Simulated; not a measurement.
## Ionisation potential and electron affinity of P (honeycomb bilayer)

Wanted: ionisation potential and electron affinity of P (honeycomb bilayer) from density functionals and G0W0.

Method: density functionals and G0W0, plane waves, PAW, Coulomb interaction cut off across the vacuum.

### Step 1. Starting point

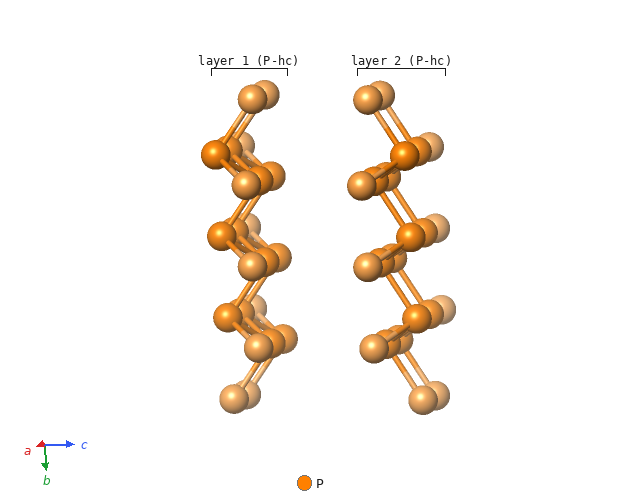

The starting structure, seen from the side, with the c axis across the page (phosphorus orange). 2×3×1 cells are drawn. Some periodic images of atoms are drawn too.

The cell holds 4 atoms: 4 P. Cell: a = 3.251 Å, b = 3.251 Å, c = 36.000 Å, α = 90.0°, β = 90.0°, γ = 120.0°. Regions: layer 1 (P-hc), 2 atoms (2 P); layer 2 (P-hc), 2 atoms (2 P). Vacuum lies along c.

The structure was relaxed with PBE-D3(BJ). In the band run's own cell and settings the largest force is 0.09 eV/Å. The runs that relaxed it are not among those shown. The Coulomb interaction is cut off across the vacuum.

### Step 2. PBE, 6×6×1 mesh

The cheap functional maps the bands first; the places of the edges decide which points the dearer methods must see.

This step: DFT, PBE, plane waves, PAW; PAW set soft_1.

File input.yaml:

```yaml
crystal:
  lattice:
    - [3.2508893006, 0.0, 0.0]
    - [-1.6254446503, 2.8153527192, 0.0]
    - [0.0, 0.0, 36.0]
  atoms:
    - { symbol: P, position: [0.3333333333, 0.6666666667, 0.4456512842] }
    - { symbol: P, position: [0.6666666667, 0.3333333333, 0.4110341865] }
    - { symbol: P, position: [0.6666666667, 0.3333333333, 0.5889658135] }
    - { symbol: P, position: [0.3333333333, 0.6666666667, 0.5543487158] }
  periodic: [true, true, false]
kpoints:
  mp_grid: { grid: [6, 6, 1] }
  band_path:
    path:
      - [0, 0, 0]
      - [0.5, 0, 0]
      - [0.3333333333333, 0.3333333333333, 0]
      - [0, 0, 0]
    npoints: 10
hamiltonian:
  xc: pbe
  pseudopotentials: { kind: paw, paw: { folder: soft_1 } }
scf:
  occupations: { method: fermi_dirac, width: 0.02 }
  n_extra_bands: 5
output:
  eigenvalues: true
  forces: true
  stress: true
  write_density: true
  write_potential: true
  elf: true
  volumetric_format: npy
```

On the command line:

```
> dft run input.yaml --threads 3 --pin off --max-ram 92160MiB --backend cuda --events-out ev --progress --plain --runs-dir out --devices 1 --max-vram 13GiB
```

Numbers of over 12 decimals in the logs are rounded to 6 here.

Output:

```text
scf.n_extra_bands = 5 over 10 filled bands (N_el = 20.0): the run solves 15 bands
GPUs: using 1 of 1 available (devices: 1).
Engine: dft, x86_64-unknown-linux-gnu
Pseudopotentials: kind: paw
Pseudopotential: P, paw, valence charge 5, recommended cutoff 420 eV (normal), soft_1/P.paw
Functional definition: PBE
  parameter kappa = 0.804
  parameter beta = 0.066725
  exchange = pbe_x(kappa = kappa, mu = beta*pi^2/3)
  correlation = pbe_c(beta = beta)
device memory: the entry about to start is reckoned to put 3.1 GiB on a device that reports 61.2 GiB free (of which the cap on the GPU budget leaves the run 13.0 GiB)
GPU FFT provider: cuFFT
GPU libraries: cuBLAS 13.8.2, cuFFT 12.4.0, cuSOLVER 12.3.4
Crystal: 4 atoms, lattice volume = 329.486 Å³
Basis set: ecut = 420 eV, 6541 PW (Γ), exchange–correlation on 48×48×486 points (8 copies of the dense FFT grid, shifted against one another)
Bands: 15, of which v1, the nominal top of the filled ones, is band 10 counted from 1 (9 counted from 0)
Symmetry: 12 space group operations
Space group: P-6m2 (ITA 187), of the structure as read, at distance tolerance 6.9e-5 Å
k-points: 7 of 36 (time reversal used)
Non-local potential: P, projectors of the file, l = 0: 2, l = 1: 2, l = 2: 1
PAW form: soft (Blöchl's): semilocal exchange-correlation on the pseudo side does not see the compensation charge
PAW one-centre angular grid: P, 110 points (default); XC on 64 Gauss nodes
Initial density: superposition of atomic densities (neutral atoms: chi_scale 0, normalization atom)
Initial wavefunctions: pseudopotential atomic-orbital guess
GPU buffer pool allocated for 139968 grid points (all kernels)
GPU transforms: local potential and band sums: pruned to the plane-wave sphere, on 24×24×243
Functional: x = pbe(κ = 0.804, μ = 0.219515), c = pbe(β = 0.066725)
SCF iter   1: F=—  HF=-3022.769025 eV  |F-HF|=—  |Δ(HF+E_count)|=         —  Δρ=1.89e-2  dr2=8.98e-1  ethr=3.10e-3  ⟨swp⟩=15.0  Hψ=1267  notcnv=0
preconditioner: auto → Resta (q_TF=auto, 1.710 Å⁻¹)  ε∞=2.0  [insulator: Δε(μ)=1.567 eV  Ē_g=9.262 eV  σ=0.020 eV  W_gap=1.00  n_scr=18 (ndim 8)  ℏωp=9.1 eV  f_vac=0.691  D(μ)=0.00/eV (n_scr^D=0)  ε∞_Penn≈2.0  vacuum switching on, ρ_ref=6.2e-3 e/Å³]
SCF iter   2: F=—  HF=-3022.587806 eV  |F-HF|=—  |Δ(HF+E_count)|=   1.81e-1  Δρ=9.70e-3  dr2=2.29e-1  ethr=3.10e-3  ⟨swp⟩=1.1  Hψ=162  notcnv=0
SCF iter   3: F=—  HF=-3022.553186 eV  |F-HF|=—  |Δ(HF+E_count)|=   3.46e-2  Δρ=1.20e-3  dr2=6.75e-3  ethr=1.15e-3  ⟨swp⟩=3.3  Hψ=213  notcnv=0  defer=6
SCF iter   4: F=—  HF=-3022.555497 eV  |F-HF|=—  |Δ(HF+E_count)|=   2.31e-3  Δρ=1.23e-3  dr2=2.38e-2  ethr=3.38e-5  ⟨swp⟩=4.7  Hψ=349  notcnv=0  defer=6
SCF iter   5: F=—  HF=-3022.552875 eV  |F-HF|=—  |Δ(HF+E_count)|=   2.62e-3  Δρ=9.31e-4  dr2=5.53e-3  ethr=3.38e-5  ⟨swp⟩=3.4  Hψ=190  notcnv=0  defer=6
SCF iter   6: F=—  HF=-3022.550892 eV  |F-HF|=—  |Δ(HF+E_count)|=   1.98e-3  Δρ=1.06e-4  dr2=9.06e-5  ethr=2.77e-5  ⟨swp⟩=2.9  Hψ=220  notcnv=0  defer=6
SCF iter   7: F=—  HF=-3022.550984 eV  |F-HF|=—  |Δ(HF+E_count)|=   9.21e-5  Δρ=2.78e-5  dr2=3.29e-6  ethr=4.53e-7  ⟨swp⟩=3.9  Hψ=253  notcnv=0  defer=6
SCF iter   8: F=—  HF=-3022.550984 eV  |F-HF|=—  |Δ(HF+E_count)|=   8.58e-8  Δρ=5.15e-6  dr2=2.14e-7  ethr=1.65e-8  ⟨swp⟩=3.4  Hψ=232  notcnv=0  defer=6
SCF iter   9: F=-3022.550984 eV  HF=-3022.550984 eV  |F-HF|=1.80e-8  |Δ(HF+E_count)|=   4.07e-8  Δρ=1.96e-6  dr2=3.09e-8  ethr=5.00e-10  ⟨swp⟩=23.6  Hψ=1259  notcnv=0
SCF 1 converged in 9 iterations: F = -3022.550984 eV  dr2 = 3.09e-8
[...]
device memory: the entry about to start is reckoned to put 1.7 GiB on a device that reports 55.2 GiB free (of which the cap on the GPU budget leaves the run 13.0 GiB)
NSCF: frozen V_eff on 31 k-points, pencils in batches of 32, up to order 68
WARN: The output density's exchange-correlation potential varies sharply where the density is thin. Do not read a vacuum level from v_tot or v_xc, or from such a field of the output density. On a cell that repeats whose density bears no net charge and no dipole along the vacuum's axis use v_es (v_loc + v_h of the components); under efield.dipole_correction with no amplitude use v_es + v_field, which holds any externa [...]
SCF converged after 9 iterations
Free energy (F): -3022.550984 eV
Harris-Foulkes:  -3022.550984 eV  (|F-HF|=1.80e-8)
Internal energy: -3022.550984 eV  (E = F + TS)
E sigma→0 (E₀):  -3022.550984 eV
Fermi energy:    -5.113380 eV
--- Per-component energies (eV) ---
  E_band       = -227.839546
  E_kinetic    = 272.066594
  E_local      = -23663.919338  (includes V_loc(G=0)·N_el)
  E_nonlocal   = 130.809820
  E_hartree    = 11652.777269
  E_xc         = -289.709502
  E_vxc        = -241.470137  (∫ρ·V_xc dr)
  E_paw        = -2232.697413  (= ΣΔE_a)
  E_vpaw       = -30.876222  (= ΣTr[D̂ρ^β])
  E_aug_tail   = -0.000001  (compensation charges beyond the density's cutoff)
  E_ewald      = 11108.121587
  E_smearing   = -0.000000  (= −TS)
  E_closure    = 0.000000  (closes the sum)
  Σ components = -3022.550984   (vs F -3022.550984, Δ=0.00e0)
--- Forces (eV/Å), atoms counted from 1 ---
  atom   1  P     -0.00000000     0.00000000    -0.08585367
  atom   2  P     -0.00000000    -0.00000000    -0.01616131
  atom   3  P     -0.00000000    -0.00000000     0.01616131
  atom   4  P     -0.00000000     0.00000000     0.08585367
  max |Σ_I F_I| component: 1.85e-16 eV/Å
--- 2D stress c σ (N/m, compression-positive) ---
        2.144824       0.000000       0.000000
       -0.000000       2.144824       0.000000
        0.000000       0.000000       0.000000
  P = ½ c Tr σ = 2.1448 N/m
--- Band table (eV; the first three rows and the last of 7) ---
  k-point 0: bands = [... 6 lower, -6.1943, -6.1839, -6.1839, -6.1606, -2.1780, -2.1780, -2.1729, -2.1480, ... 1 higher]
  k-point 1: bands = [... 6 lower, -7.0068, -6.9951, -6.8180, -5.9560, -3.2030, -3.1181, -1.2140 (-1.2140°), -1.1601, ... 1 higher]
  k-point 2: bands = [... 6 lower, -8.0282, -8.0157, -6.6852, -6.2145, -4.3548, -4.0620, -2.2802, -1.8149, ... 1 higher]
  k-point 6: bands = [... 6 lower, -8.1704, -7.9468, -7.8755, -7.6840, -4.2169, -3.9114, -1.0290, -0.9484, ... 1 higher]
  ° read free of the cell's end (the report's vacuum.weakly_bound_levels)
```

Wall time 9.4 s (1 × NVIDIA H100 80GB HBM3 (shared by 6 runs) with 3 threads of AMD EPYC 7R13 (Zen 3), shared host); peak memory 0.98 GiB; 5.6 s of CPU time.

Numbers from this step:

```
filled bands                    : 10
gap                             : 1.487 eV
valence top at                  : k = (0.133, 0.133, 0.000)
conduction bottom at            : k = (0.350, 0.000, 0.000)
least direct gap                : 1.764 eV
cell height                     : 36 Å
thickness between outer atoms   : 6.406 Å
ionisation potential (top face) : 5.857 eV
electron affinity (top face)    : 4.370 eV
```

The gap is indirect, with the least direct gap 0.28 eV higher.

The planar mean of the electrostatic potential energy oscillates, so the rows of the table below give means over windows of 2 Å about each position, cut where the curve ends. Its maxima inside the range that stand out by 2 % of the span (Å: eV): -2.6: -15.1, 0.1: -0.447, 2.6: -15.1. Its minima: -3.0: -16.3, -2.1: -16.2, 2.1: -16.2, 3.0: -16.3.

Planar mean of the electrostatic potential energy against height above the sheet's middle; means over each step:

```tsv
height above the sheet's middle (Å)	planar mean of the electrostatic potential energy (eV)
-8	-2.6e-4
-6	-0.0540
-4	-7.12
-2	-13.2
0	-1.21
2	-13.2
4	-7.12
6	-0.0540
8	-2.6e-4
```

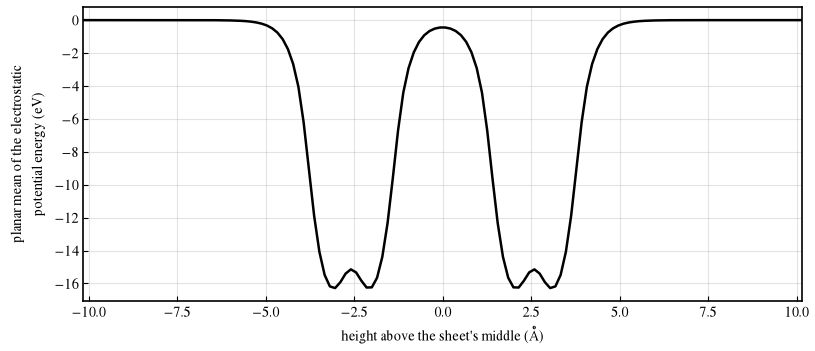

Planar mean of the electrostatic potential energy against height above the sheet's middle.

### Step 3. HSE06, 6×6×1 mesh

HSE06 mixes in a quarter of exact exchange at short range. Exchange couples all pairs of k points, which makes a full band path dear, so levels are read on the mesh and at chosen points.

This step: DFT, HSE06, plane waves, PAW; PAW set soft_1.

File input.yaml:

```yaml
crystal:
  lattice:
    - [3.2508893006, 0.0, 0.0]
    - [-1.6254446503, 2.8153527192, 0.0]
    - [0.0, 0.0, 36.0]
  atoms:
    - { symbol: P, position: [0.3333333333, 0.6666666667, 0.4456512842] }
    - { symbol: P, position: [0.6666666667, 0.3333333333, 0.4110341865] }
    - { symbol: P, position: [0.6666666667, 0.3333333333, 0.5889658135] }
    - { symbol: P, position: [0.3333333333, 0.6666666667, 0.5543487158] }
  periodic: [true, true, false]
kpoints:
  mp_grid: { grid: [6, 6, 1] }
  band_path:
    path:
      - [0.0, 0.0, 0.0]
      - [0.5, 0.0, 0.0]
      - [0.3333333333, 0.3333333333, 0.0]
      - [0.1333333333, 0.1333333333, 0.0]
      - [0.35, 0.0, 0.0]
      - [0.3, 0.0, 0.0]
    npoints: 1
hamiltonian:
  xc: hse06
  pseudopotentials: { kind: paw, paw: { folder: soft_1 } }
scf:
  occupations: { method: fixed }
  n_extra_bands: 5
output:
  eigenvalues: true
```

Output:

```text
[...]
GPUs: using 1 of 1 available (devices: 1).
[...]
davidson cushion auto → on  (no smearing: the cushion is to keep the highest requested band from converging to the state above it; pin scf.eigensolver.cushion to override)
[...]
GPU FFT provider: cuFFT
GPU libraries: cuBLAS 13.8.2, cuFFT 12.4.0, cuSOLVER 12.3.4
Crystal: 4 atoms, lattice volume = 329.486 Å³
Basis set: ecut = 420 eV, 6541 PW (Γ)
Bands: 15, of which v1, the nominal top of the filled ones, is band 10 counted from 1 (9 counted from 0)
[... 1 set-up line left out ...]
[...]
k-points: 7 of 36 (time reversal used)
[...]
GPU buffer pool allocated for 139968 grid points (all kernels)
[...]
iter 1 solved again at ethr=4.60e-3 eV; its pass at ethr=1.00e-1 eV (dr2=9.20e-1 eV) is discarded
[...]
NSCF: frozen V_eff on 6 k-points
hybrid SCF converged: 2 outer / 9 inner (+5 warm-up), last move |dexx| = 1.56e-7 eV, tail = 9.71e-8 eV
Stability not checked: this state was not tested for a lower state beside it, because the functional holds exact exchange (a hybrid, or Hartree-Fock), whose exchange loop this test does not read (fock_operator; see scf.lower_state_search)
Free energy (F): -3024.329132 eV
Frozen-core exchange: fock
[...]
Internal energy: -3024.329132 eV  (E = F + TS)
E sigma→0 (E₀):  -3024.329132 eV
Fermi energy:    -6.407938 eV
[...]
--- Band table (eV; the first three rows and the last of 7) ---
  k-point 0: bands = [... 6 lower, -6.6966, -6.6966, -6.6859, -6.6859, -1.7129, -1.7129, -1.6807, -1.6807, ... 1 higher]
  k-point 1: bands = [... 6 lower, -7.5732, -7.5611, -7.4324, -6.4946, -2.8466, -2.7490, -0.6525, -0.5936, ... 1 higher]
  k-point 2: bands = [... 6 lower, -8.7061, -8.6929, -7.2921, -6.7558, -4.1115, -3.7983, -1.9299, -1.4264, ... 1 higher]
  k-point 6: bands = [... 6 lower, -8.9300, -8.6728, -8.6030, -8.3788, -3.9948, -3.6547, -0.5969, -0.4743, ... 1 higher]
  the weakly bound empty levels are not read free of the cell's end (exact_exchange)
```

Run time: 19 s. Hardware: 1 × NVIDIA H100 80GB HBM3 (shared by 6 runs) with 3 threads; peak memory 1.3 GiB.

Numbers from this step:

```yaml
gap: 2.256 eV
valence_top_at: k = (0.133, 0.133, 0.000)
conduction_bottom_at: k = (0.350, 0.000, 0.000)
least_direct_gap: 2.560 eV
cell_height: 36 Å
thickness_between_outer_atoms: 6.406 Å
ionisation_potential_top_face: 6.389 eV
electron_affinity_top_face: 4.133 eV
exact_exchange_fraction: 0.25
```

The gap stands +0.77 eV against PBE.

### Step 4. G0W0@PBE, 228 bands, 6×6×1 mesh

G0W0 replaces the xc potential by the self-energy, built once from these orbitals. Only a window of levels is corrected, while the sums run over the empty bands that the input names. This step takes PAW set soft_1 files.

This step: G0W0 on PBE, plane waves, PAW; PAW set soft_1.

File input.yaml:

```yaml
crystal:
  lattice:
    - [3.2508893006, 0.0, 0.0]
    - [-1.6254446503, 2.8153527192, 0.0]
    - [0.0, 0.0, 36.0]
  atoms:
    - { symbol: P, position: [0.3333333333, 0.6666666667, 0.4456512842] }
    - { symbol: P, position: [0.6666666667, 0.3333333333, 0.4110341865] }
    - { symbol: P, position: [0.6666666667, 0.3333333333, 0.5889658135] }
    - { symbol: P, position: [0.3333333333, 0.6666666667, 0.5543487158] }
  periodic: [true, true, false]
kpoints:
  mp_grid: { grid: [6, 6, 1] }
hamiltonian:
  xc: pbe
  pseudopotentials: { kind: paw, paw: { folder: soft_1 } }
scf:
  occupations: { method: fixed }
gw:
  n_empty_bands: 218
  ecut_chi: 44
  qp_bands: [v2, c2]
  qp_kpoints: band_edges
  screening: { model: contour_deformation }
```

Output:

```text
GPUs: using 1 of 1 available (devices: 1).
[...]
GPU FFT provider: cuFFT
GPU libraries: cuBLAS 13.8.2, cuFFT 12.4.0, cuSOLVER 12.3.4
Crystal: 4 atoms, lattice volume = 329.486 Å³
Basis set: ecut = 420 eV, 6541 PW (Γ)
Bands: 14, of which v1, the nominal top of the filled ones, is band 10 counted from 1 (9 counted from 0)
[... 1 set-up line left out ...]
[...]
k-points: 7 of 36 (time reversal used)
[...]
1    12     -3.1176    -8.7188    -3.8134   -13.3910  0.7441    -2.2438    -2.2589  root
[...]
6     9     -7.8751   -16.2722     2.5015   -13.4899  0.6982    -8.1587    -8.1557  root
     6    10     -7.6836   -16.3039     2.3593   -13.6953  0.7116    -7.9348    -7.9329  root
     6    11     -4.2165    -7.0878    -3.3009   -10.9800  0.7560    -3.6186    -3.6252  root
     6    12     -3.9110    -7.3532    -3.4176   -11.4238  0.7508    -3.2489    -3.2581  root
[key lines of the parts left out:]
SCF converged after 10 iterations
Free energy (F): -3022.551224 eV
Fermi energy:    -5.871823 eV
```

Run time: 13 s. Hardware: 1 × NVIDIA H100 80GB HBM3 (shared by 6 runs) with 3 threads; peak memory 1.3 GiB; 14 s of CPU time.

This step gave:

| Item | Value |
| --- | --- |
| bands summed | 228 |
| plane waves in the screening matrix | 213 |
| G0W0 gap on the mesh | 2.436 eV |
| k of the valence top | 0.1667, 0.1667, 0 |
| k of the conduction bottom | 0, 0.3333, 0 |
| starting gap on the mesh | 1.517 eV |
| least direct G0W0 gap on the computed points | 2.751 eV |

The gap on the mesh goes from 1.52 eV to 2.44 eV, a correction of +0.92 eV. Between the two edge states, bare exchange in place of the xc potential would open the gap by 6.00 eV, and correlation takes back 5.09 eV. The start differs from the 1.49 eV found before because this mesh misses an edge.

### Step 5. G0W0@PBE, 545 bands, 6×6×1 mesh

Bands and screening cutoff are moved together, since each hides the error of the other.

Edit input.yaml of step 4 so:

```diff
@@ -18,5 +18,6 @@
   occupations: { method: fixed }
+  convergence: { dr2_threshold: 1.0e-10 }
 gw:
-  n_empty_bands: 218
-  ecut_chi: 44
+  n_empty_bands: 535
+  ecut_chi: 80.0
   qp_bands: [v2, c2]
```

Output:

```text
GPUs: using 1 of 1 available (devices: 1).
[...]
GPU FFT provider: cuFFT
GPU libraries: cuBLAS 13.8.2, cuFFT 12.4.0, cuSOLVER 12.3.4
Crystal: 4 atoms, lattice volume = 329.486 Å³
Basis set: ecut = 420 eV, 6541 PW (Γ)
Bands: 14, of which v1, the nominal top of the filled ones, is band 10 counted from 1 (9 counted from 0)
[... 1 set-up line left out ...]
[...]
k-points: 7 of 36 (time reversal used)
[...]
2    12     -4.0618    -8.2313    -3.6794   -12.4100  0.7525    -3.5576    -3.5625  root
[...]
6     9     -7.8753   -16.2722     2.2252   -13.4900  0.6941    -8.4399    -8.4324  root
     6    10     -7.6838   -16.3039     2.0786   -13.6953  0.7067    -8.2254    -8.2138  root
     6    11     -4.2167    -7.0878    -3.4701   -10.9801  0.7528    -3.7914    -3.7945  root
     6    12     -3.9112    -7.3532    -3.6000   -11.4238  0.7474    -3.4362    -3.4407  root
[key lines of the parts left out:]
SCF converged after 12 iterations
Free energy (F): -3022.551224 eV
Fermi energy:    -5.872019 eV
```

The job ended after 24 s (1 × NVIDIA H100 80GB HBM3 (shared by 6 runs) with 3 threads; peak memory 1.8 GiB).

Numbers from this step:

| Property | Result |
| --- | --- |
| bands summed | 545 |
| plane waves in the screening matrix | 563 |
| G0W0 gap on the mesh | 2.539 eV |
| k of the valence top | 0.1667, 0.1667, 0 |
| k of the conduction bottom | 0, 0.3333, 0 |
| starting gap on the mesh | 1.517 eV |
| least direct G0W0 gap on the computed points | 2.853 eV |

Against the run with 6×6×1 mesh, 218 empty bands, screening to 44 eV, PAW set soft_1 files, the gap moves by +0.10 eV.

### Step 6. Edges on one scale

Energies in eV below the vacuum level of the top face. Times are wall times on 1 × NVIDIA H100 80GB HBM3 (shared by 6 runs) with 3 threads of AMD EPYC 7R13 (Zen 3), shared host, good to a factor of about two.

```tsv
level	mesh	ionisation potential	electron affinity	difference	time
PBE	6×6×1	5.86	4.37	1.49	9.4 s
HSE06	6×6×1	6.39	4.13	2.26	19 s
G0W0@PBE, 228 bands	6×6×1	6.13	3.69	2.44	13 s
G0W0@PBE, 545 bands	6×6×1	6.43	3.89	2.54	24 s
```

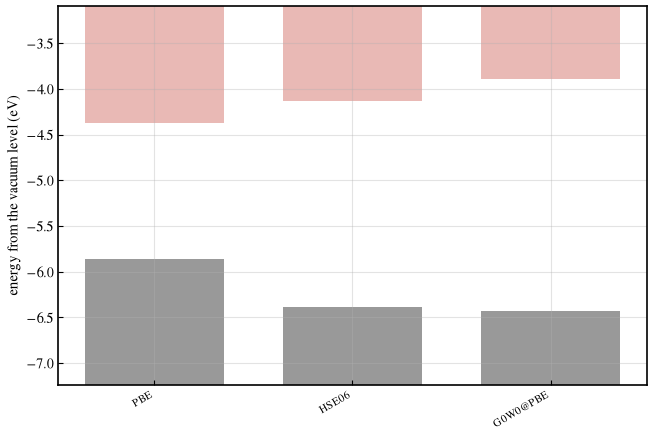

Valence (lower) and conduction (upper) bands against the vacuum level.

### Step 7. Summary of results

```json
{"PBE": "IP 5.86 eV, EA 4.37 eV", "HSE06": "IP 6.39 eV, EA 4.13 eV", "G0W0@PBE, 545 bands (short of the band limit)": "IP 6.43 eV, EA 3.89 eV", "estimated G0W0 limit": "IP 6.65 eV, EA 4.04 eV", "known limits": "not at the basis limit; coarse mesh for a sheet"}
```

**Reading.** From 228 to 545 bands the ionisation potential grows by +0.30 eV while the gap changes by +0.10 eV. A line in one over the bands estimates limits of 6.65 eV and 4.04 eV. The 6×6×1 mesh misses a band edge: over a band path and the mesh of a run apart the PBE gap is 1.49 eV, so the G0W0 gap over the zone may lie about 0.03 eV below its value on the mesh. Absolute G0W0 levels, the valence edge above all, usually converge more slowly with bands than the gap, and all values hold for this one mesh. The mesh in the plane is coarse for a sheet; gap and any exciton binding can still move on denser ones.

[Paths, hosts, dates, memory and timing lines, banners, echoed tables and standing remarks are left out of the program output.]

[Logs are printed without paths, hosts, clocks, repeated set-up lines and the standing remarks that a program may print on its own settings, such as how far it seeks lower states.]

[Runs of the session that timed out or met a known fault of the program may be left out.]

[Cells called generated may have been cut or substituted from an entry of the Crystallography Open Database or the Materials Project.]

[Hosts, paths, dates, database ids (printed as entryN), source tags and the programs' standing remarks are cut or masked in the printed files.]
